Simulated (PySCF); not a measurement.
**InO (doublet): density, localisation and related maps**

```json
{"atom": "In", "x (Å)": "0.0000", "y (Å)": "0.0000", "z (Å)": "-0.2548"}
{"atom": "O", "x (Å)": "0.0000", "y (Å)": "0.0000", "z (Å)": "1.8302"}
```

Theory: PBE0/x2c-SVPall, spin-free X2C-1e, Gaussian nucleus, at a bond length of 2.085 Å in PySCF.

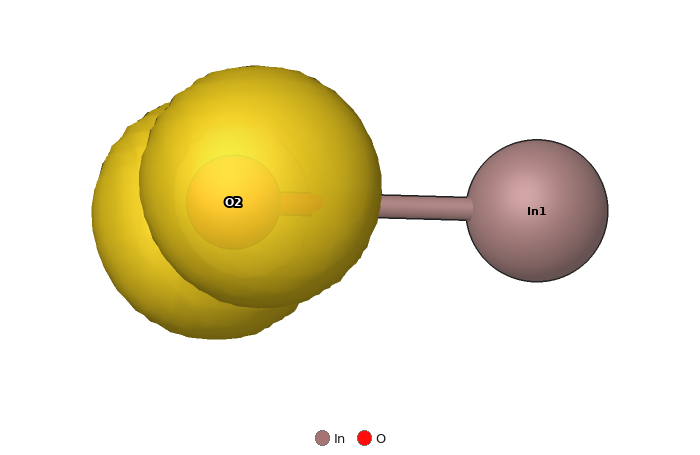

Figure 1. Isosurfaces of the spin density (α minus β) at +0.04 (yellow) and −0.04 e/Å³ (cyan), seen from one side.

Describe the spin distribution.

Answer. The unpaired spin (1 electron) lies mostly on O2 (about 1.0), in electrons by Hirshfeld's partition.

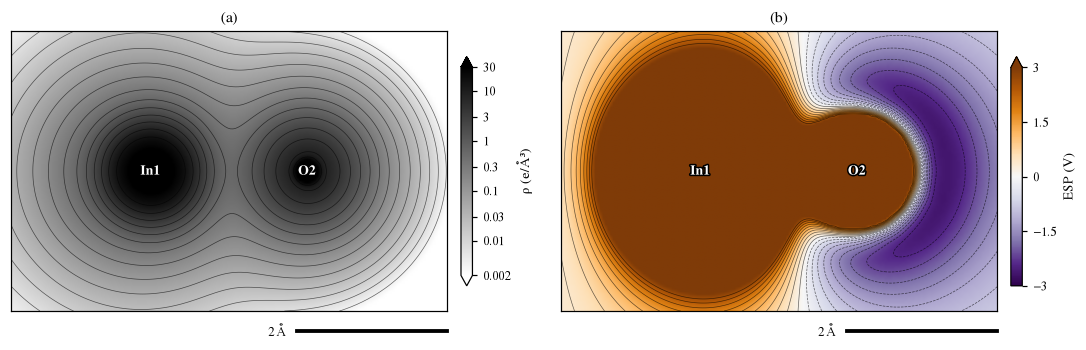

Figure 2. (a) total electron density; (b) electrostatic potential on a plane that holds the molecular axis.

Interpret the plot.

Answer.
- The plane passes through In and O nuclei.
- In–O (2.08 Å): the density is about 0.59 e/Å³ at the midpoint.
- In this plane, outside the dense part of the molecule, the potential is most negative (−2.7 V) near O2.

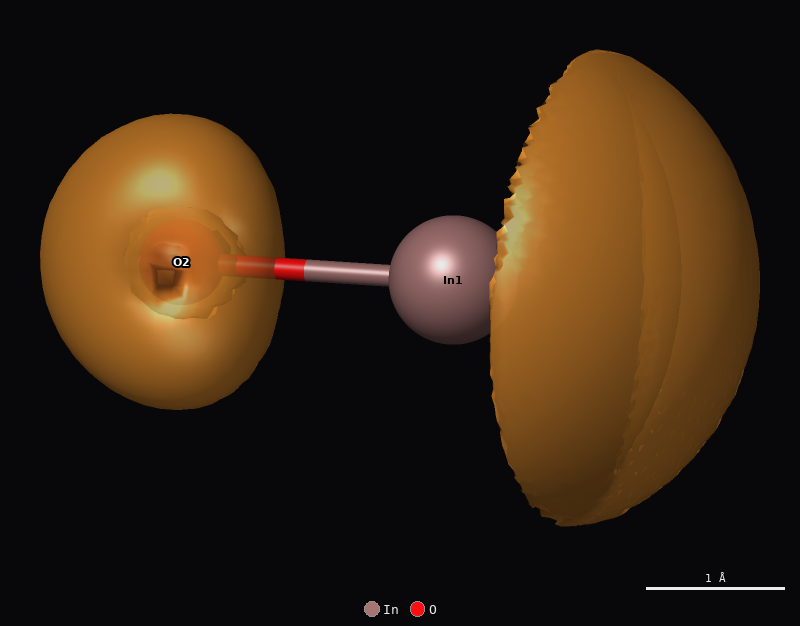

Figure 3. Isosurface of the electron localisation function at 0.75 (orange), seen from one side. Core shells and regions of very low density are left out.

What do the ELF domains correspond to?

Answer. At this value the surface marks out one lobe on In, pointing away from the bonds (non-bonding electrons) and one region wrapped around O (its valence shell). Along the contacts the grid gives the following. In–O (2.08 Å): the ELF peaks at about 0.90 in the valence shell of O, 0.6 Å from its nucleus, and drops to about 0.10 between the two atoms.

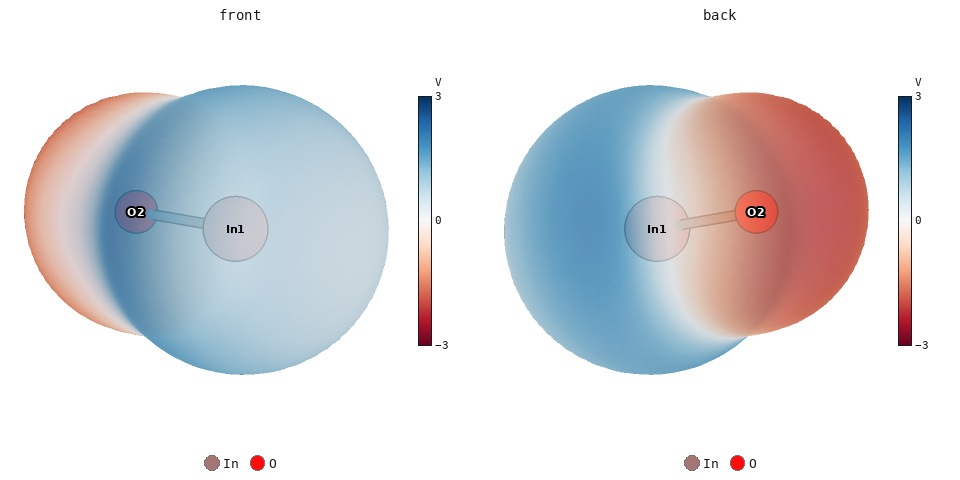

Figure 4. The electrostatic potential painted on the density surface at 0.002 e/bohr³, seen from the front and from behind; red is negative and blue positive.

Where is the surface potential most negative and most positive?

Answer. The most negative region (about −2.1 V) lies over O2, the most positive (about +2.0 V) over In1. O2 is a likely acceptor of a hydrogen bond.
